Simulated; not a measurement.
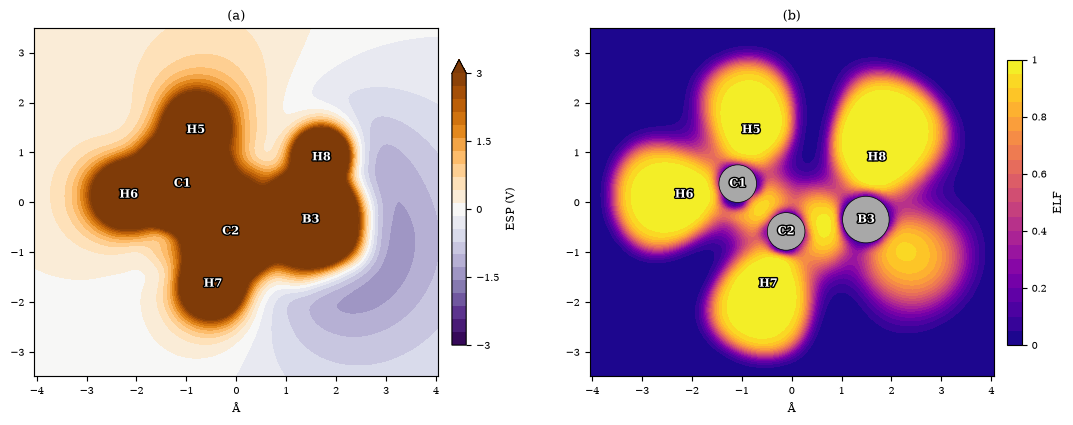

C2H6BLi. (a) electrostatic potential; (b) ELF on the plane of atoms C1, C2 and H7. Grey discs cover the atomic cores in the ELF map.

Geometry: BLYP-D3(BJ)/def2-SVP.

Method: isolated molecule in a Gaussian basis; Kohn-Sham density functional theory, functional PBE0.

Input file:

```
basis:
  gaussian:
    orbitals: def2-TZVPD
crystal:
  periodic: [false, false, false]
  atoms:
    - {symbol: C, position_ang: [0.902791, -0.998223, 1.471369]}
    - {symbol: C, position_ang: [1.666688, -0.415729, 0.505696]}
    - {symbol: B, position_ang: [1.187135, 0.016532, -0.981848]}
    - {symbol: Li, position_ang: [0.623991, -1.863560, -0.690685]}
    - {symbol: H, position_ang: [-0.199551, -1.074027, 1.356659]}
    - {symbol: H, position_ang: [1.297377, -1.344095, 2.441696]}
    - {symbol: H, position_ang: [2.745557, -0.319801, 0.741914]}
    - {symbol: H, position_ang: [-0.056445, -0.201908, -1.075593]}
    - {symbol: H, position_ang: [1.717958, -0.824495, -1.775988]}
    - {symbol: H, position_ang: [1.493942, 1.139601, -1.344619]}
output: {forces: true, orbitals: {seedname: orbitals}}
hamiltonian:
  xc: {name: PBE0}
magnetization:
  spin_polarized: false
```

Command:

```sh
dft run input.yaml --threads 1 --pin off --max-ram 2610MiB --events-out events.jsonl --progress --plain --runs-dir runs
```

Read the bonding off the picture.

Answer. Atoms in the plane: C, B and H.
C–C (1.36 Å): the ELF peaks at about 0.90 between the atoms: a covalent bond.
C–B (1.62 Å): the ELF peaks at about 0.95 between the atoms (a covalent bond).
C–H (1.10 Å): the ELF climbs to about 1 towards the hydrogen, as it does in any bond to H (an ordinary covalent bond to hydrogen).
Outside the dense part of the molecule the potential is most negative (−1.4 V) near H10, which lies off the plane.

The run behind this (10 atoms in its input) needed 12 s of wall time on one thread of Intel Xeon at 2.5 GHz (Skylake/Cascade Lake). The host was shared, so the time is rough. The program was a development build.
